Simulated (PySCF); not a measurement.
Geometry relaxation of GaCl4 (charge −1)

- system: GaCl4, charge −1, SMILES [Cl][Ga-]([Cl])([Cl])[Cl]
- method: PBE0-D3(BJ)/def2-SVP geometry optimisation, gas phase (PySCF 2.14.0)

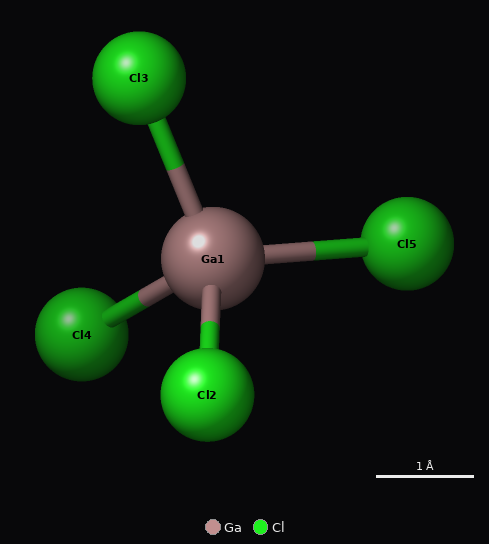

Figure 1. The structure as given in the input (ball-and-stick view, seen at a tilt; atoms are numbered from 1 in the order of the input). Sticks mark near contacts.

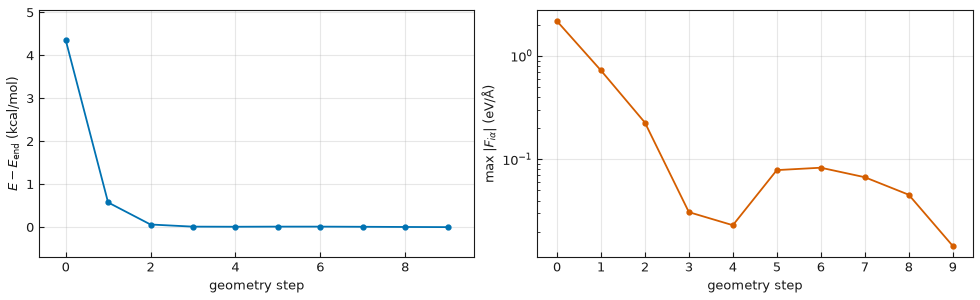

Figure 2. Progress of the relaxation, step by step (steps are counted from 0).

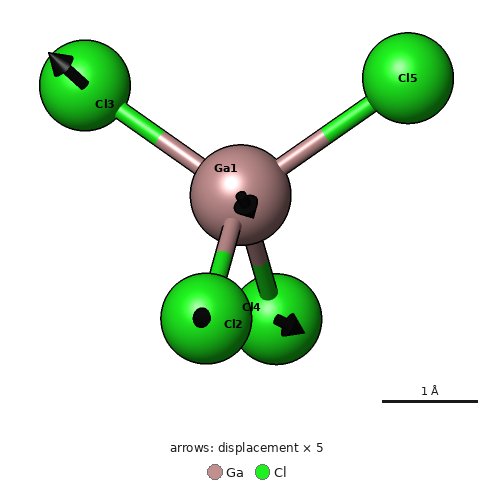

Figure 3. The starting structure with the displacements as black arrows, magnified 5 times (ball-and-stick view, seen at a tilt). The two geometries are laid on each other by the best rigid fit. Cl3 moves most after the best rigid fit: 0.11 Å. By element the largest moves are Cl 0.11 Å, Ga 0.08 Å. Among the contacts that change: Ga1–Cl3 2.072 → 2.204 Å, Ga1–Cl2 2.154 → 2.205 Å, Ga1–Cl5 2.176 → 2.203 Å, Ga1–Cl4 2.230 → 2.205 Å. Among the angles that change: Cl3–Ga1–Cl4 105.0° → 109.3°, Cl2–Ga1–Cl3 113.6° → 109.5°, Cl2–Ga1–Cl4 107.1° → 110.0°. Over 9 geometry steps the energy falls by 4.36 kcal/mol. Largest force component: 2.2 eV/Å at the start, 0.015 eV/Å at the end. (Atoms are counted from 1 in the order of the input.)

These pictures come from the run below.

### Input file
```
{"job": {"xc": "PBE0", "basis": "def2-SVP", "d3": "d3bj", "grid": 1, "maxiter": 30, "shake": 0.03, "kind": "geom"}, "charge": -1, "multiplicity": 1}
Ga     0.061660    -0.077100     0.012300
Cl    -0.006700    -0.030290     2.164660
Cl     1.983470     0.003810    -0.759160
Cl    -0.931350     1.782710    -0.715340
Cl    -1.032230    -1.789610    -0.764570
```

The first line tells a small driver script what to run in PySCF; the rest is the geometry in Å.

Launch command:
```bash
OMP_NUM_THREADS=1 python <driver script> task.json out
```

### Log
```
step   0  E = -3764.31372898  max force = 0.042053
step   1  E = -3764.31976238  max force = 0.014047
step   2  E = -3764.32058163  max force = 0.004405
step   3  E = -3764.32066102  max force = 0.000601
step   4  E = -3764.32066515  max force = 0.000450
step   5  E = -3764.32066079  max force = 0.001530
step   6  E = -3764.32066070  max force = 0.001614
step   7  E = -3764.32066657  max force = 0.001308
step   8  E = -3764.32067323  max force = 0.000885
step   9  E = -3764.32067880  max force = 0.000283
optimisation converged
```

### Trajectory as extended XYZ (Å, eV, eV/Å), 10 frames, from step=0 to step=9
```
5
Properties=species:S:1:pos:R:3:forces:R:3 step=0 energy=-102432.19398
Ga    0.0617   -0.0771    0.0123   -1.9112   0.6439   0.0419
Cl   -0.0067   -0.0303    2.1647    0.0380  -0.0853   0.7933
Cl    1.9835    0.0038   -0.7592    2.1625  -0.0980  -0.7026
Cl   -0.9314    1.7827   -0.7153   -0.0903  -0.0323   0.0097
Cl   -1.0322   -1.7896   -0.7646   -0.1990  -0.4284  -0.1423
5
Properties=species:S:1:pos:R:3:forces:R:3 step=1 energy=-102432.35816
Ga    0.0420   -0.0464   -0.0004   -0.7223   0.3611  -0.0625
Cl   -0.0169   -0.0416    2.1904    0.0524  -0.0391   0.1883
Cl    2.0634   -0.0273   -0.7537    0.5958  -0.0593  -0.1393
Cl   -0.9705    1.8035   -0.7281    0.0772  -0.1703   0.0525
Cl   -1.0431   -1.7987   -0.7704   -0.0031  -0.0924  -0.0390
5
Properties=species:S:1:pos:R:3:forces:R:3 step=2 energy=-102432.38045
Ga    0.0235   -0.0281   -0.0071   -0.2265   0.0947  -0.0057
Cl   -0.0193   -0.0479    2.1974    0.0236  -0.0126   0.0089
Cl    2.0910   -0.0411   -0.7328    0.1293  -0.0121  -0.0113
Cl   -0.9805    1.8067   -0.7372    0.0445  -0.0778   0.0189
Cl   -1.0397   -1.8000   -0.7824    0.0291   0.0078  -0.0108
5
Properties=species:S:1:pos:R:3:forces:R:3 step=3 energy=-102432.38261
Ga    0.0138   -0.0217   -0.0085   -0.0309  -0.0105   0.0179
Cl   -0.0234   -0.0531    2.1984    0.0010  -0.0040  -0.0205
Cl    2.0993   -0.0419   -0.7154    0.0034   0.0040   0.0129
Cl   -0.9826    1.8053   -0.7423    0.0064  -0.0099  -0.0033
Cl   -1.0324   -1.7992   -0.7943    0.0201   0.0205  -0.0070
5
Properties=species:S:1:pos:R:3:forces:R:3 step=4 energy=-102432.38272
Ga    0.0107   -0.0206   -0.0079    0.0192  -0.0231   0.0146
Cl   -0.0303   -0.0580    2.1982   -0.0090  -0.0028  -0.0132
Cl    2.1024   -0.0384   -0.7030   -0.0156   0.0058   0.0132
Cl   -0.9829    1.8043   -0.7449   -0.0049   0.0070  -0.0064
Cl   -1.0252   -1.7977   -0.8045    0.0103   0.0132  -0.0081
5
Properties=species:S:1:pos:R:3:forces:R:3 step=5 energy=-102432.38260
Ga    0.0068   -0.0199   -0.0060    0.0787  -0.0208  -0.0009
Cl   -0.0539   -0.0722    2.1977   -0.0249  -0.0033   0.0062
Cl    2.1103   -0.0273   -0.6714   -0.0282   0.0053   0.0086
Cl   -0.9826    1.8022   -0.7499   -0.0167   0.0238  -0.0057
Cl   -1.0057   -1.7933   -0.8325   -0.0088  -0.0049  -0.0082
5
Properties=species:S:1:pos:R:3:forces:R:3 step=6 energy=-102432.38260
Ga    0.0068   -0.0201   -0.0045    0.0830  -0.0050  -0.0139
Cl   -0.0795   -0.0860    2.1969   -0.0291  -0.0052   0.0171
Cl    2.1181   -0.0174   -0.6449   -0.0208   0.0031   0.0043
Cl   -0.9811    1.8015   -0.7526   -0.0149   0.0236  -0.0017
Cl   -0.9894   -1.7884   -0.8569   -0.0182  -0.0166  -0.0057
5
Properties=species:S:1:pos:R:3:forces:R:3 step=7 energy=-102432.38276
Ga    0.0081   -0.0203   -0.0047    0.0672  -0.0030  -0.0121
Cl   -0.0810   -0.0861    2.1968   -0.0249  -0.0052   0.0140
Cl    2.1186   -0.0171   -0.6459   -0.0177   0.0024   0.0049
Cl   -0.9811    1.8016   -0.7521   -0.0109   0.0197  -0.0010
Cl   -0.9898   -1.7886   -0.8562   -0.0137  -0.0139  -0.0059
5
Properties=species:S:1:pos:R:3:forces:R:3 step=8 energy=-102432.38294
Ga    0.0099   -0.0204   -0.0051    0.0455  -0.0016  -0.0085
Cl   -0.0832   -0.0863    2.1967   -0.0190  -0.0050   0.0089
Cl    2.1194   -0.0167   -0.6475   -0.0135   0.0017   0.0059
Cl   -0.9810    1.8018   -0.7513   -0.0055   0.0142  -0.0001
Cl   -0.9902   -1.7889   -0.8550   -0.0076  -0.0093  -0.0062
5
Properties=species:S:1:pos:R:3:forces:R:3 step=9 energy=-102432.38309
Ga    0.0122   -0.0205   -0.0056    0.0146   0.0001  -0.0033
Cl   -0.0862   -0.0865    2.1966   -0.0109  -0.0048   0.0023
Cl    2.1200   -0.0163   -0.6497   -0.0049   0.0008   0.0066
Cl   -0.9807    1.8025   -0.7500    0.0013   0.0061   0.0009
Cl   -0.9905   -1.7896   -0.8534    0.0000  -0.0023  -0.0065
```

### Summary

| quantity | value |
| --- | --- |
| outcome | converged |
| total energy | −3764.320679 hartree |
| point group | Td |
| hardware | 1 CPU thread, shared host |
| wall time | 47 s |
| peak memory | 0.42 GiB |

Hardware used: one thread of AMD EPYC 7R13. The machine was shared with other jobs.
